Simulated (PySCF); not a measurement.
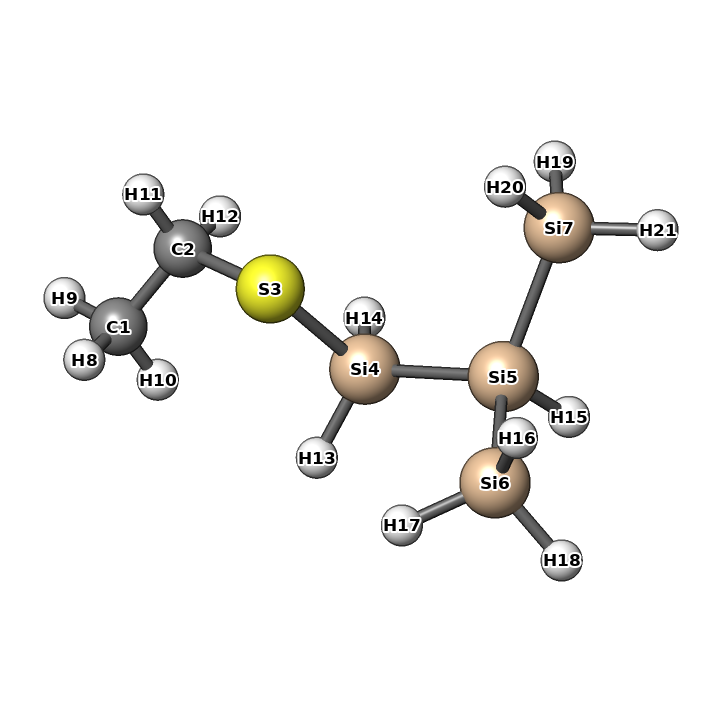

The thickness of each stick grows with its Mayer bond order. Computed geometry: GFN2-xTB optimisation. No frequency run is at hand to confirm it as a minimum. Computed with PBE0/pcSseg-1 (PySCF 2.14.0).

List the Mayer bond orders of C1–C2, C2–S3, S3–Si4, Si4–Si5, Si5–Si6, Si5–Si7 (bonds between heavy atoms, one of each equivalent set).

```tsv
bond	Mayer order	length (Å)
C1–C2	1.03	1.515
C2–S3	1.00	1.824
S3–Si4	0.94	2.158
Si4–Si5	0.89	2.320
Si5–Si6	0.85	2.333
Si5–Si7	0.88	2.334
```

The geometry is semi-empirical. Around Si such bond lengths and angles can be off by a tenth of an ångström or more and by several degrees, and values that hang on the shape move with them.

Timing: the PBE0/pcSseg-1 NMR shielding run behind this (21 atoms in its input) needed 56 s of wall time on one thread of Arm Neoverse V2, with a peak memory of 1 GiB. The host was shared with other jobs, which can slow a run.
